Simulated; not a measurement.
# C₃H₁₁NSi (SMILES CC(C)N[SiH3]): what the fields show

Input

```
crystal:
  periodic: [false, false, false]
  atoms:
    - {symbol: C, position_ang: [0.212056, 0.510303, -1.362300]}
    - {symbol: C, position_ang: [0.634600, 0.260874, 0.074156]}
    - {symbol: C, position_ang: [1.884232, -0.599263, 0.134197]}
    - {symbol: N, position_ang: [-0.442129, -0.385860, 0.809776]}
    - {symbol: Si, position_ang: [-2.108424, 0.032651, 0.732944]}
    - {symbol: H, position_ang: [-0.668535, 1.157153, -1.419569]}
    - {symbol: H, position_ang: [1.014481, 1.003300, -1.914727]}
    - {symbol: H, position_ang: [-0.027039, -0.433193, -1.859805]}
    - {symbol: H, position_ang: [0.874903, 1.238224, 0.524771]}
    - {symbol: H, position_ang: [2.716739, -0.114240, -0.380771]}
    - {symbol: H, position_ang: [1.699511, -1.569005, -0.335332]}
    - {symbol: H, position_ang: [2.190443, -0.775140, 1.169502]}
    - {symbol: H, position_ang: [-0.133243, -0.770779, 1.689366]}
    - {symbol: H, position_ang: [-2.726611, -0.365399, -0.559947]}
    - {symbol: H, position_ang: [-2.378082, 1.493963, 0.899788]}
    - {symbol: H, position_ang: [-2.765903, -0.705990, 1.842451]}
basis:
  gaussian: {orbitals: def2-TZVPP}
hamiltonian: {xc: pbe0, dispersion: d4}
output: {orbitals: {seedname: orbitals}}
```

Command:

```sh
dft run in.yaml --threads 4 --pin off --events-out ev --progress --plain --max-ram 11315MiB
```

Geometry: PBE0-D4/def2-TZVP.

Theory: RKS PBE0-D4/def2-TZVPP.

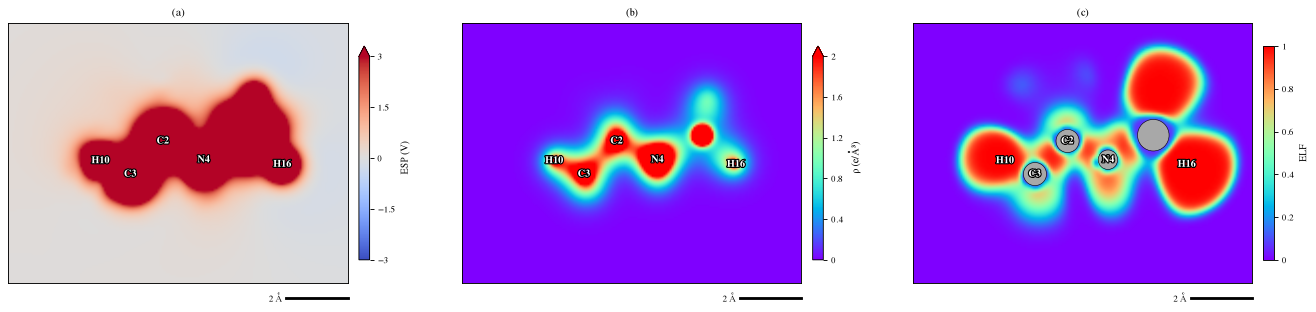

Figure 1. (a) electrostatic potential; (b) total electron density; (c) ELF on the plane of atoms C3, C2 and N4. Grey discs cover the atomic cores in the ELF map.

Q: Interpret the plot.

A: The section cuts through C, N and H sites. C–N (1.46 Å): the density is about 1.9 e/Å³ at the midpoint; the ELF peaks at about 0.90 between the atoms: localised, covalent bonding. C–C (1.52 Å): ρ at the midpoint is about 1.7 e/Å³; the ELF peaks at about 0.95 between the atoms, as expected for a covalent bond. C–H (1.09 Å): the density is about 2 e/Å³ at the midpoint; the ELF climbs to about 1 towards the hydrogen, as it does in any bond to H; an ordinary covalent bond to hydrogen. The potential has no marked negative region in this plane.

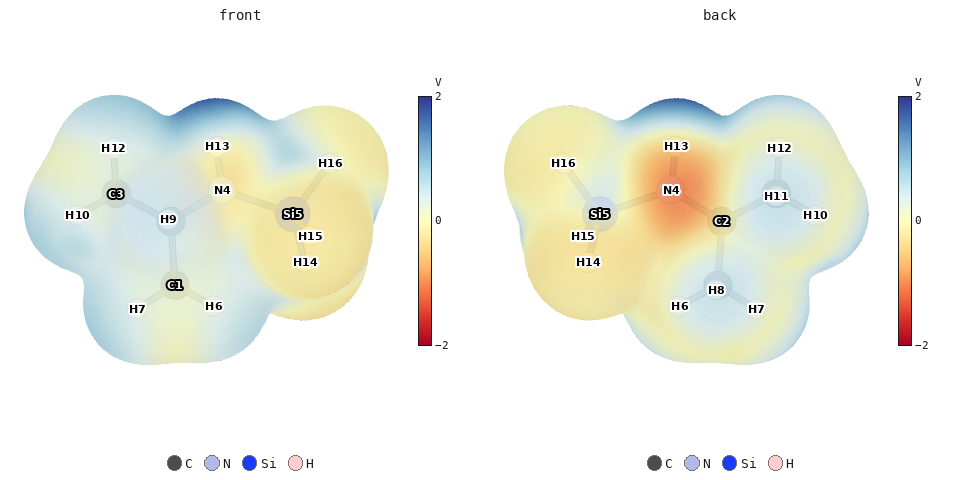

Figure 2. The electrostatic potential painted on the density surface at 0.002 e/bohr³, seen from the front and from behind; the colour scale runs from red (negative) to blue (positive).

Q: Where is the surface potential most negative and most positive?

A: The most negative region (about −1.0 V) lies over N4, the most positive (about +1.6 V) over H13. N4 is a likely acceptor of a hydrogen bond.

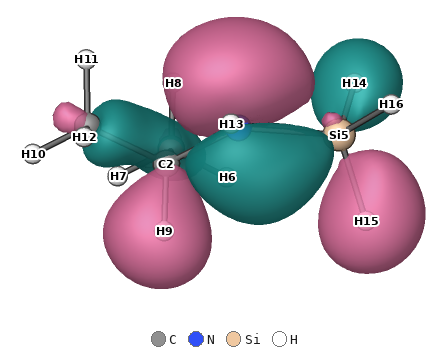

Figure 3. The HOMO at ±0.08 Å⁻³ᐟ² (teal and pink are the two phases), seen from one side.

Q: What is the character of this orbital?

A: It lies mainly on N4 (about 55 %), Si5 (about 10 %), C2 (about 10 %) and H9 (about 5 %). Its energy is −6.75 eV.

Run time: the PBE0-D4/def2-TZVPP single point behind this (16 atoms in its input) needed 4.4 s of wall time on 4 threads of Intel Xeon Platinum 8259CL. The host was shared, and the program was a development build.
